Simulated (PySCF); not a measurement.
```xyz
13

C    -2.0537   -0.4647    0.1161
C    -0.5835   -0.2024    0.0581
C     0.3999   -1.1132    0.3284
C     1.7335   -0.8287    0.2548
C     2.0727    0.4726   -0.1207
N     1.1667    1.3854   -0.3909
C    -0.0954    1.0674   -0.3078
F    -0.9790    2.0340   -0.5910
H    -2.4617   -0.5223   -0.8930
H    -2.2474   -1.4034    0.6270
H    -2.5634    0.3450    0.6351
H     2.5028   -1.5517    0.4704
H     3.1040    0.7827   -0.2044
```

Geometry: GFN2-xTB.

Method: PySCF 2.14.0, density-fitted response routines, UKS B3LYP, pcH-1 on C F H N, non-relativistic, mean-field spin-orbit, GIAO.

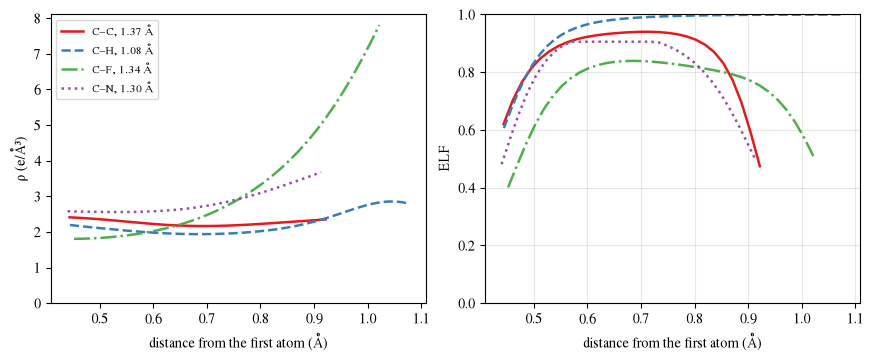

C6H5FN (SMILES Cc1[c]ccnc1F) (doublet). Electron density and electron localisation function along straight lines between neighbouring atoms. The curves leave out the atomic cores.

> Compare the contacts.

C–C (1.37 Å): ρ at the midpoint is about 2.2 e/Å³; the ELF peaks at about 0.95 between the atoms; localised, covalent bonding.
C–H (1.08 Å): the density is about 2.1 e/Å³ at the midpoint; the ELF climbs to about 1 towards the hydrogen, as it does in any bond to H: a covalent bond by its length.
C–F (1.34 Å): ρ is about 2.3 e/Å³ halfway; the ELF peaks at about 0.85 between the atoms: a shared but strongly polarised pair.
C–N (1.30 Å): the density is about 2.6 e/Å³ at the midpoint; the ELF peaks at about 0.90 between the atoms (a covalent bond).

The PySCF run behind this (13 atoms in its input) needed 60 s on one thread of Arm Neoverse V2, with a peak memory of 1 GiB. The host was shared, so the time is rough.
